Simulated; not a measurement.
**BGaHO (SMILES [BH]1[O][Ga]1) (doublet): density, localisation and related maps**

```xyz
4

B    -0.7537   -1.0015    0.5112
Ga    1.0818   -0.5544   -0.8979
O    -0.8434    0.0370   -0.2221
H    -1.3449   -1.6321    1.3339
```

Geometry: B3LYP/6-31G*.

Computed with isolated molecule in a Gaussian basis; Kohn-Sham density functional theory, functional PBE0.

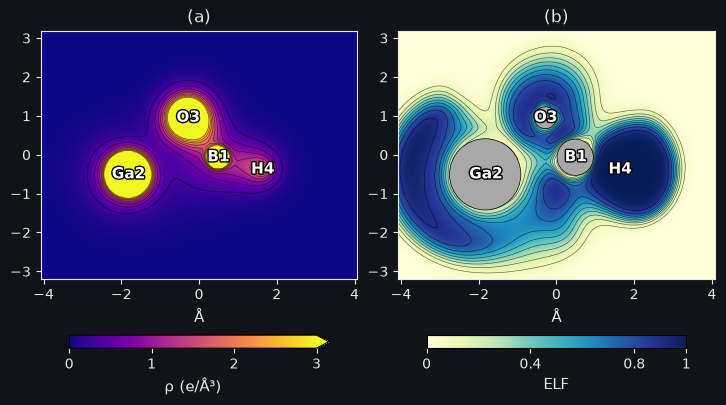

Figure 1. (a) electron density; (b) electron localisation function on the molecular plane. Grey discs cover the atomic cores in the ELF map.

Question: Describe what can be read from this map.

Answer: The section cuts through B, Ga, O and H sites.
B–O (1.27 Å): the density is about 2.6 e/Å³ at the midpoint; the ELF peaks at about 0.90 between the atoms; a polar covalent bond.
Ga–O (2.12 Å): ρ at the midpoint is about 0.44 e/Å³; the ELF peaks at about 0.85 in the valence shell of O, 0.6 Å from its nucleus, and is about 0.20 at the midpoint.
Ga–B (2.36 Å): ρ is about 0.35 e/Å³ halfway; the ELF is about 0.30 at the midpoint.
B–H (1.19 Å): ρ at the midpoint is about 1.2 e/Å³; the ELF climbs to about 1 towards the hydrogen, as it does in any bond to H: a covalent bond by its length.
The ELF also peaks beside O3, away from the bonds: non-bonding electrons, paired or unpaired.

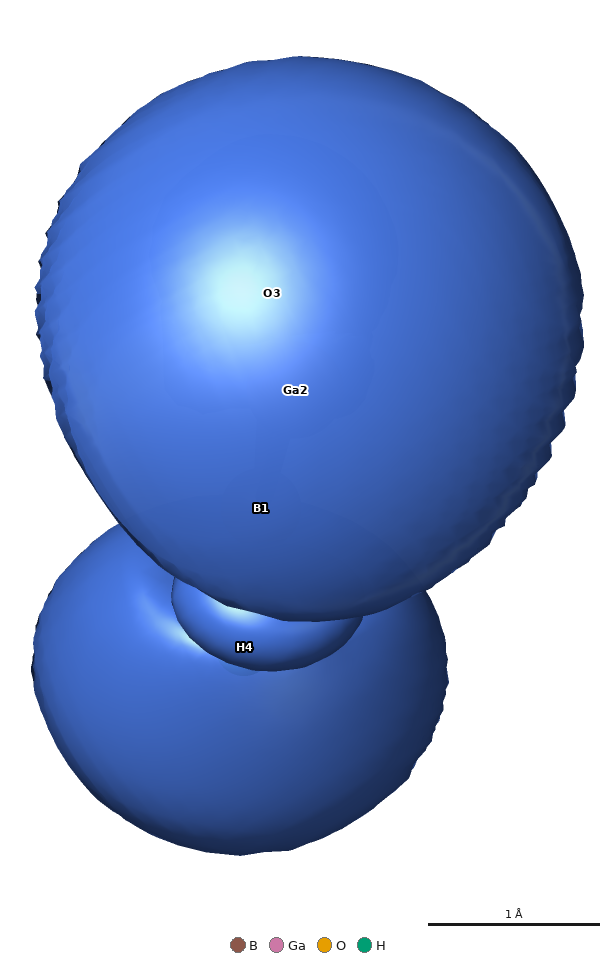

Figure 2. Isosurface of the ELF at 0.8 (blue), seen at an oblique angle. Only the valence region is drawn (cores and ρ < 0.01 e/Å³ removed).

Question: What do the ELF domains correspond to?

Answer: The ELF exceeds this value in one region around a hydrogen nucleus, one region on O in which the atom's valence shell and bonds are merged, one lobe on B, pointing away from the bonds (non-bonding electrons) and one lobe on Ga, pointing away from the bonds (non-bonding electrons).

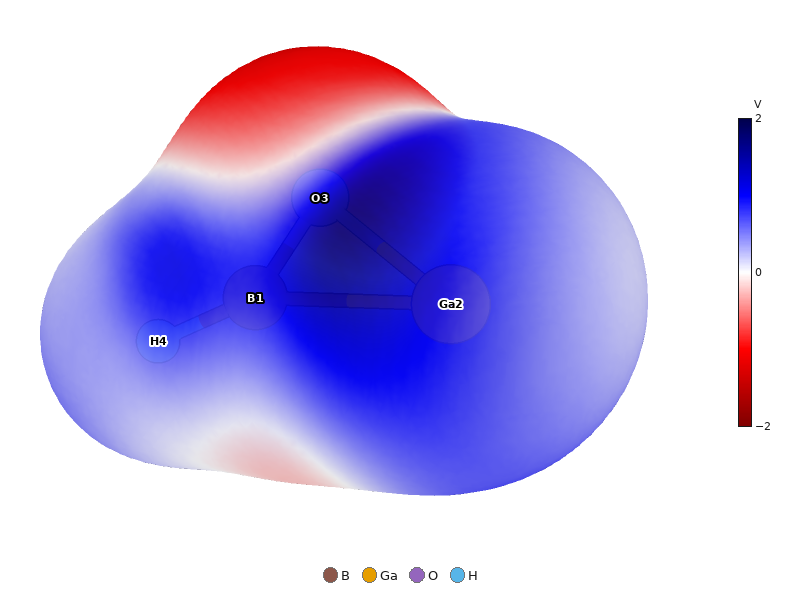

Figure 3. The molecular electrostatic potential painted on the density surface at 0.002 e/bohr³, seen at a tilt; red is negative and blue positive.

Question: Where is the surface potential most negative and most positive?

Answer: The most negative region (about −1.4 V) lies over O3, the most positive (about +1.7 V) over Ga2. O3 is a likely acceptor of a hydrogen bond.

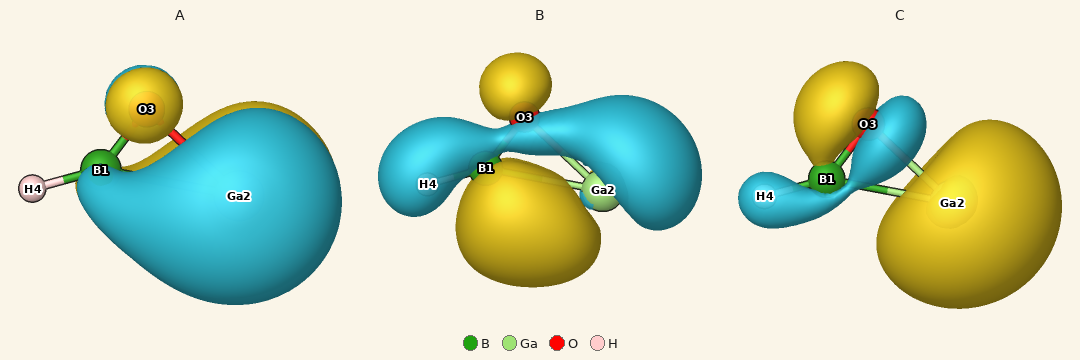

Figure 4. Three frontier orbitals at ±0.08 Å⁻³ᐟ² (yellow and cyan are the two phases), in no order.

Question: Order the three orbitals by energy and name them. All are α orbitals.

Answer: C is the HOMO−1 (α) (−8.01 eV). By Hirshfeld shares it lies mainly on Ga2 (about 70 %) and O3 (about 25 %); it is symmetric in the molecular plane (an in-plane orbital: σ, lone-pair or in-plane π type). B is the HOMO (α) (−5.19 eV). By Hirshfeld shares it lies mainly on Ga2 (about 45 %), B1 (about 35 %), O3 (about 15 %) and H4 (about 5 %); it is symmetric in the molecular plane (an in-plane orbital: σ, lone-pair or in-plane π type). A is the LUMO (α) (−1.72 eV). By Hirshfeld shares it lies mainly on Ga2 (about 80 %), B1 (about 10 %) and O3 (about 5 %); it changes sign across the molecular plane (π type); π-antibonding (a node) across B1–O3.

Question: What is the gap between the highest occupied and lowest empty α orbitals?

Answer: 3.47 eV between the orbital energies.

The run behind this (4 atoms in its input) took 6.6 s of wall time on one thread of Intel Xeon 6975P-C (Granite Rapids). Launch command: `dft run input.yaml --threads 1 --pin off --max-ram 2610MiB --events-out events.jsonl --progress --plain --runs-dir runs`. The host was shared, so the time is rough. The program was a development build.
